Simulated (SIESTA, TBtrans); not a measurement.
# Green-function transport: 1 layer of MgO(001) between ordered CoFe, Fe at both faces (100) leads (relaxed at zero bias, lead layers held)

Which level of theory is enough for the transmission of 1 layer of MgO(001) between ordered CoFe, Fe at both faces (100) leads (relaxed at zero bias, lead layers held)? The current runs along the third cell vector; the first and last atoms are layers of the leads.

Method: PBE, numerical atomic orbitals (DZP), PseudoDojo norm-conserving files converted to PSML; other levels are named step by step, in the first sound run; inputs show where later runs differ, in SIESTA 5.4.2 and TBtrans 5.4.2.

### Step 1. The starting structure

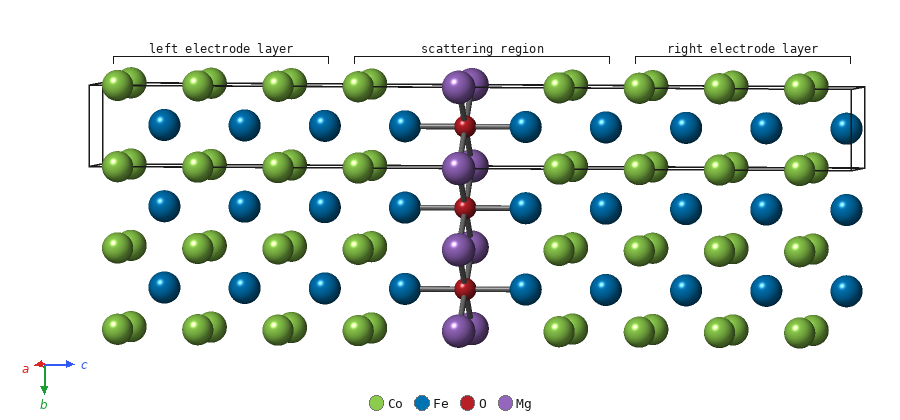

The starting structure, seen from the side, with the c axis across the page (cobalt green, iron blue, oxygen red, magnesium purple). 1×3×1 cells are drawn. Some periodic images of atoms are drawn too.

The cell holds 19 atoms: 8 Co, 9 Fe, 1 O and 1 Mg. Its edges and angles: a = 2.857 Å, b = 2.857 Å, c = 27.156 Å, α = 90.0°, β = 90.0°, γ = 90.0°. Regions: left electrode layer, 6 atoms (3 Co and 3 Fe); scattering region, 7 atoms (2 Co, 3 Fe, 1 O and 1 Mg); right electrode layer, 6 atoms (3 Co and 3 Fe). The structure's axis is c.

### Step 2. Relaxing the channel

The cell was put together by a script, and a conductance hangs on how the channel binds, so the channel relaxes first, in a cell of fixed length. The input lists the atoms that are held; the electrode layers are among them, since they must match the electrode run.

Input file RELAX.fdf:

```
SystemLabel RELAX
NumberOfAtoms 19
NumberOfSpecies 4
%block ChemicalSpeciesLabel
  1 27 Co
  2 26 Fe
  3 8 O
  4 12 Mg
%endblock ChemicalSpeciesLabel
LatticeConstant 1.0 Ang
%block LatticeVectors
  2.857000 0.000000 0.000000
  0.000000 2.857000 0.000000
  0.000000 0.000000 27.156000
%endblock LatticeVectors
AtomicCoordinatesFormat Ang
%block AtomicCoordinatesAndAtomicSpecies
  0.000000 0.000000 0.714250 1
  1.428500 1.428500 2.142750 2
  0.000000 0.000000 3.571250 1
  1.428500 1.428500 4.999750 2
  0.000000 0.000000 6.428250 1
  1.428500 1.428500 7.856750 2
  0.000000 0.000000 9.285250 1
  1.428500 1.428500 10.713750 2
  1.428500 1.428500 12.863750 3
  0.000000 0.000000 12.863750 4
  1.428500 1.428500 15.013750 2
  0.000000 0.000000 16.442250 1
  1.428500 1.428500 17.870750 2
  0.000000 0.000000 19.299250 1
  1.428500 1.428500 20.727750 2
  0.000000 0.000000 22.156250 1
  1.428500 1.428500 23.584750 2
  0.000000 0.000000 25.013250 1
  1.428500 1.428500 26.441750 2
%endblock AtomicCoordinatesAndAtomicSpecies
%block DM.InitSpin
  1 1.80
  2 2.60
  3 1.80
  4 2.60
  5 1.80
  6 2.60
  7 1.80
  8 2.60
  11 2.60
  12 1.80
  13 2.60
  14 1.80
  15 2.60
  16 1.80
  17 2.60
  18 1.80
  19 2.60
%endblock DM.InitSpin
XC.Functional GGA
XC.Authors PBE
PAO.BasisSize DZP
PAO.EnergyShift 0.01 Ry
PAO.SplitNorm 0.15
Mesh.Cutoff 200 Ry
ElectronicTemperature 1200 K
Spin polarized
MaxSCFIterations 100
SCF.MustConverge false
SCF.DM.Tolerance 0.001
SCF.H.Tolerance 0.01 eV
SCF.Mixer.Method Pulay
SCF.Mixer.Weight 0.1
SCF.Mixer.History 8
WriteMullikenPop 1
%block kgrid.MonkhorstPack
  4 0 0 0.0
  0 4 0 0.0
  0 0 1 0.0
%endblock kgrid.MonkhorstPack
Diag.ParallelOverK true
MD.TypeOfRun Broyden
MD.Steps 14
MD.MaxForceTol 0.1 eV/Ang
MD.MaxDispl 0.15 Ang
Geometry.Must.Converge false
WriteForces true
WriteMDXmol true
%block Geometry.Constraints
  atom [1 -- 6]
  atom [14 -- 19]
%endblock Geometry.Constraints
```

Launch:

```sh
OMP_NUM_THREADS=1 mpirun -n 4 siesta RELAX.fdf > relax.out
```

Log:

```text
[set-up: chosen lines alone; mixer, timer, moment and ruler lines and repeats of a warning are left out throughout]
                           *  WELCOME TO SIESTA  *
reinit: Reading from file RELAX.fdf
reinit: System Label: RELAX
Semicore shell(s) with  8 electrons included in the valence for Co
Semicore shell(s) with  8 electrons included in the valence for Fe
Semicore shell(s) with  8 electrons included in the valence for Mg
%block PAO.Basis                 # Define Basis set
# WARNING: This information might be incomplete!
Co                    5                    # Species label, number of l-shells
 n=3   0   1                         # n, l, Nzeta
   2.290
   1.000
 n=4   0   2                         # n, l, Nzeta
   6.393      4.640
   1.000      1.000
 n=3   1   1                         # n, l, Nzeta
   2.537
   1.000
 n=4   1   1                         # n, l, Nzeta
   6.393
   1.000
 n=3   2   2                         # n, l, Nzeta
   3.921      2.439
   1.000      1.000
Fe                    5                    # Species label, number of l-shells
 n=3   0   1                         # n, l, Nzeta
   2.379
   1.000
 n=4   0   2                         # n, l, Nzeta
   6.575      4.796
   1.000      1.000
 n=3   1   1                         # n, l, Nzeta
   2.635
   1.000
 n=4   1   1                         # n, l, Nzeta
   6.575
   1.000
 n=3   2   2                         # n, l, Nzeta
   4.098      2.575
   1.000      1.000
O                     2                    # Species label, number of l-shells
 n=2   0   2                         # n, l, Nzeta
   3.532      2.299
   1.000      1.000
 n=2   1   2 P   1                   # n, l, Nzeta, Polarization, NzetaPol
   4.300      2.782
   1.000      1.000
Mg                    4                    # Species label, number of l-shells
 n=2   0   1                         # n, l, Nzeta
   2.332
   1.000
 n=3   0   2                         # n, l, Nzeta
   7.124      5.248
   1.000      1.000
 n=2   1   1                         # n, l, Nzeta
   2.593
   1.000
 n=3   1   1                         # n, l, Nzeta
   7.124
   1.000
%endblock PAO.Basis
siesta: System type = bulk
initatomlists: Number of atoms, orbitals, and projectors:     19   345   327
redata: Spin configuration                          = collinear
redata: Mesh Cutoff                                 =   200.0000 Ry
redata: Max. number of SCF Iter                     =      100
Total number of electrons:   296.000000
siesta: k-grid: Number of k-points = 11
  [ 1 -- 6 ]
  [ 14 -- 19 ]
                        Begin Broyden opt. move =      0
Attempting to read DM from file... Failed...
InitMesh: MESH = 30 x 30 x 240 = 216000
InitMesh: Mesh cutoff (required, used) =   200.000   215.870 Ry
[...]
iscf     Eharris(eV)        E_KS(eV)     FreeEng(eV)     dDmax    Ef(eV) dHmax(eV)
   scf:    1   -65743.417200   -65964.872912   -65965.438181  0.722632 -1.765710 59.031964
   scf:    2    -6595.790677   -46661.944078   -46662.477280  1.024481 -2.493523**********
   scf:    3   -64921.950870   -65919.936454   -65920.664647  0.991193 -2.546773 69.931562
   scf:    4   -65891.129596   -65995.942818   -65996.481346  0.370169 -2.630820 48.332932
   scf:    5   -66042.692077   -66030.907177   -66031.349173  0.115619 -3.089821 31.757276
   scf:    6   -65937.095875   -66011.832558   -66012.318487  0.150553 -3.345605 53.452907
   scf:    7   -66048.240829   -66054.879065   -66055.353412  0.152528 -3.653930 11.605426
   scf:    8   -66054.890905   -66056.405837   -66056.907416  0.052435 -3.856886 15.070660
   scf:    9   -66053.597760   -66056.082669   -66056.583661  0.055795 -3.878373 16.407437
   scf:   10   -66057.403946   -66057.263266   -66057.765501  0.035472 -3.911327 13.047664
   scf:   11   -66058.363064   -66058.791445   -66059.243972  0.040778 -3.841256  2.559734
   scf:   12   -66057.405788   -66058.601836   -66059.055064  0.037196 -3.883815  5.090591
[... 102 or more further cycles, with the geometry moves between them ...]
   scf:    1   -66058.811845   -66059.199438   -66059.585588  0.027333 -3.878409  4.074629
   scf:    2   -17144.500739   -49771.592870   -49772.183234  0.796976 -3.940912**********
   scf:    3   -66125.016104   -66059.072510   -66059.465830  0.796375 -3.870484  4.734555
   scf:    4   -66059.068641   -66059.286291   -66059.676245  0.011717 -3.873623  2.443424
   scf:    5   -66059.343110   -66059.369858   -66059.758622  0.013980 -3.874760  1.347266
   scf:    6   -66059.375825   -66059.374046   -66059.762399  0.002013 -3.875077  1.041164
   scf:    7   -66059.381107   -66059.377864   -66059.766284  0.000850 -3.874988  0.969171
   scf:    8   -66059.385602   -66059.381922   -66059.770376  0.000304 -3.874910  0.797181
   scf:    9   -66059.392818   -66059.388351   -66059.776926  0.000557 -3.874692  0.439618
   scf:   10   -66059.391779   -66059.390615   -66059.779262  0.000419 -3.874548  0.157929
   scf:   11   -66059.390808   -66059.390909   -66059.779603  0.000282 -3.874484  0.016073
   scf:   12   -66059.390938   -66059.390925   -66059.779607  0.000055 -3.874533  0.006138
SCF Convergence by DM+H criterion
max |DM_out - DM_in|         :     0.0000546557
max |H_out - H_in|      (eV) :     0.0061378583
SCF cycle converged after 12 iterations
[...]
siesta: E_KS(eV) =           -66059.3909
[...]
Max    0.077143    constrained
[...]
outcoor: Relaxed atomic coordinates (Ang):
[...]
siesta: Final energy (eV):
siesta:  Band Struct. =  -10830.140080
siesta:       Kinetic =   30125.110229
siesta:       Hartree =   23044.927204
siesta:         Edftu =       0.000000
siesta:       Eso     =       0.000000
siesta:    Ext. field =       0.000000
siesta:         Exch. =  -10259.451873
siesta:         Corr. =    -534.109275
siesta:     Bulk bias =       0.000000
siesta:   Exch.-corr. =  -10793.561148
siesta:  Ion-electron =  -77681.495001
siesta:       Ion-ion =  -30754.372210
siesta:       Ekinion =       0.000000
siesta: D3 dispersion =       0.000000
siesta:         Total =  -66059.390925
siesta:         Fermi =      -3.874533
siesta: Atomic forces (eV/Ang):
siesta:      1   -0.000000   -0.000000    0.023330
siesta:      2    0.000000   -0.000000   -0.008087
siesta:      3   -0.000000    0.000000   -0.009776
siesta:      4    0.000000   -0.000000    0.007624
siesta:      5   -0.000000    0.000000    0.014246
siesta:      6   -0.000000    0.000000   -0.184786
siesta:      7   -0.000001    0.000001   -0.001196
siesta:      8    0.000001    0.000001    0.019552
siesta:      9   -0.000000   -0.000000   -0.031872
siesta:     10   -0.000000    0.000001   -0.015156
siesta:     11    0.000000   -0.000000    0.060338
siesta:     12   -0.000001    0.000000    0.071594
siesta:     13    0.000001    0.000000    0.077143
siesta:     14   -0.000000   -0.000000    0.015933
siesta:     15    0.000000    0.000000   -0.004870
siesta:     16   -0.000000    0.000000    0.009607
siesta:     17   -0.000000   -0.000000    0.006183
siesta:     18    0.000000    0.000000   -0.026617
siesta:     19    0.000000    0.000000   -0.005355
siesta: ----------------------------------------
siesta:    Tot   -0.000000    0.000002    0.017836
[...]
WARNING: BASIS_ENTHALPY and BASIS_HARRIS_ENTHALPY files are deprecated. They will be removed in future releases.
[...]
Mulliken Atomic Populations:
Atom #   charge [q] valence [e]      Sz [e]  Species
     1    -0.011223   17.011223    1.776401  Co
     2     0.010540   15.989460    2.976922  Fe
     3    -0.011089   17.011089    1.781600  Co
     4     0.010655   15.989345    2.982433  Fe
     5    -0.011663   17.011663    1.781451  Co
     6     0.016657   15.983343    2.967491  Fe
     7    -0.060476   17.060476    1.782657  Co
     8     0.089886   15.910114    3.038908  Fe
     9    -0.816474    6.816474    0.052052  O
    10     0.742155    9.257845   -0.103699  Mg
    11     0.075107   15.924893    3.014527  Fe
    12    -0.050108   17.050108    1.785023  Co
    13     0.017609   15.982391    2.970262  Fe
    14    -0.012824   17.012824    1.783247  Co
    15     0.010780   15.989220    2.982266  Fe
    16    -0.011257   17.011257    1.781935  Co
    17     0.011698   15.988302    2.976923  Fe
    18    -0.011572   17.011572    1.776359  Co
    19     0.011600   15.988400    2.974686  Fe
-------------------------------------------
 Total    -0.000000               41.081444
[...]
Job completed
Job completed
```

Elapsed: 4.3 min, on 4 MPI ranks of Arm Neoverse V1, shared host; peak memory 1.1 GiB.

Relaxation path:

```csv
step,energy less that of the first step (eV)
1,0.0000
2,-0.0211
3,-0.0548
4,-0.0570
5,-0.0597
```

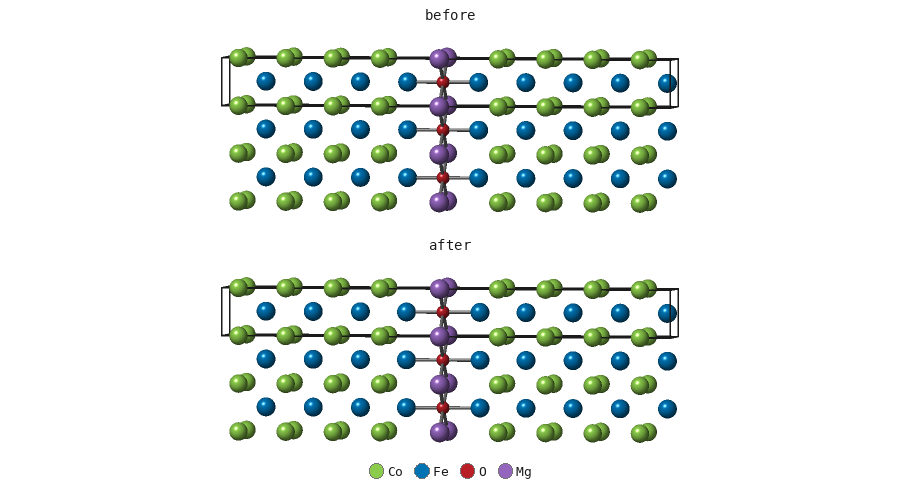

Before and after, at one scale.

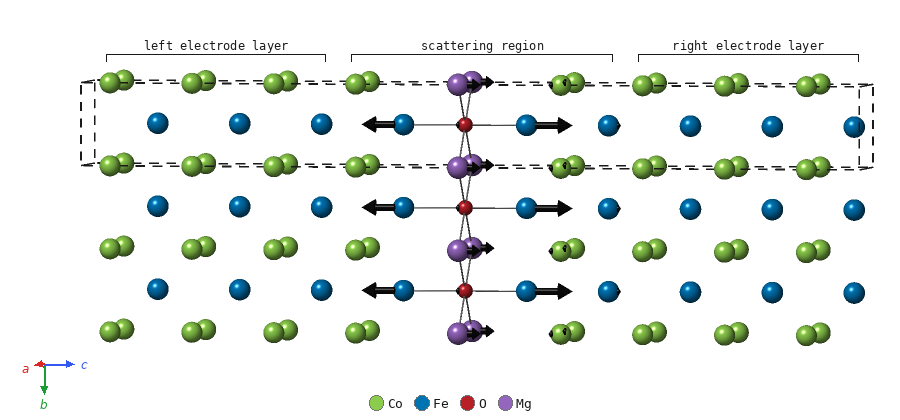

Displacements in the relaxation, exaggerated; the longest in the cell stands for 0.08 Å. 1×3×1 cells are drawn. Some periodic images of atoms are drawn too.

The atoms that moved most (Å):

```csv
atom,dx,dy,dz,length
Fe11,0.000,0.000,0.082,0.082
Fe8,0.000,0.000,-0.073,0.073
Mg10,0.000,0.000,0.030,0.030
Co12,0.000,0.000,-0.008,0.008
Fe13,0.000,0.000,0.008,0.008
O9,0.000,0.000,-0.007,0.007
```

Final coordinates:

```xyz
19
Lattice="2.8570 0.0000 0.0000 0.0000 2.8570 0.0000 0.0000 0.0000 27.1560" Properties=species:S:1:pos:R:3 pbc="T T T"
Co    0.0000    0.0000    0.7143
Fe    1.4285    1.4285    2.1428
Co    0.0000    0.0000    3.5713
Fe    1.4285    1.4285    4.9998
Co    0.0000    0.0000    6.4283
Fe    1.4285    1.4285    7.8568
Co    0.0000    0.0000    9.2901
Fe    1.4285    1.4285   10.6409
O     1.4285    1.4285   12.8564
Mg    0.0000    0.0000   12.8934
Fe    1.4285    1.4285   15.0953
Co    0.0000    0.0000   16.4338
Fe    1.4285    1.4285   17.8786
Co    0.0000    0.0000   19.2993
Fe    1.4285    1.4285   20.7278
Co    0.0000    0.0000   22.1563
Fe    1.4285    1.4285   23.5848
Co    0.0000    0.0000   25.0133
Fe    1.4285    1.4285   26.4418
```

This step gave:

| Item | Value |
| --- | --- |
| free energy | -66059.7796 eV |
| Fermi energy | -3.875 eV |
| orbitals | 345 |
| largest force component on a free atom | 0.07714 eV/Å |
| geometry steps | 6 |

Mulliken moment by atom:

```csv
atom,Mulliken moment (μB)
Co1,1.78
Fe2,2.98
Co3,1.78
Fe4,2.98
Co5,1.78
Fe6,2.97
Co7,1.78
Fe8,3.04
O9,0.05
Mg10,-0.10
Fe11,3.02
Co12,1.78
Fe13,2.97
Co14,1.78
Fe15,2.98
Co16,1.78
Fe17,2.98
Co18,1.78
Fe19,2.98
```

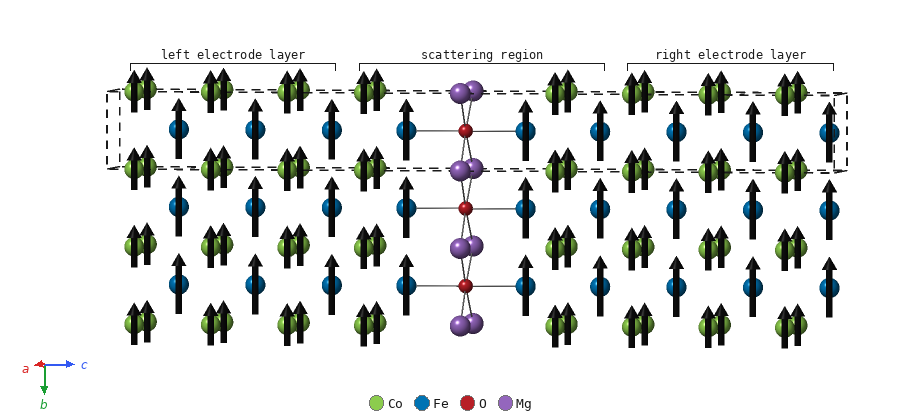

Mulliken moment as arrows, the longest 3.04 μB. Up and down stand for the sign. Arrows give size and sign along the axis of quantisation, drawn up and down the page. 1×3×1 cells are drawn. Some periodic images of atoms are drawn too.

The path lists 5 of the run's 6 geometries; the energy of the last one is missing from the table. From the first geometry to the last the energy changes by -0.0602 eV.

(Part 1 of 5 ends here.)

[Logs are printed without paths, hosts, clocks, repeated set-up lines and the standing remarks that a program may print on its own settings, such as how far it seeks lower states.]

[Hosts, paths, dates, database ids (printed as entryN), source tags and the programs' standing remarks are cut or masked in the printed files.]

[The hand estimate by Mott's formula is printed only where it lies within 25 % of the full integral.]
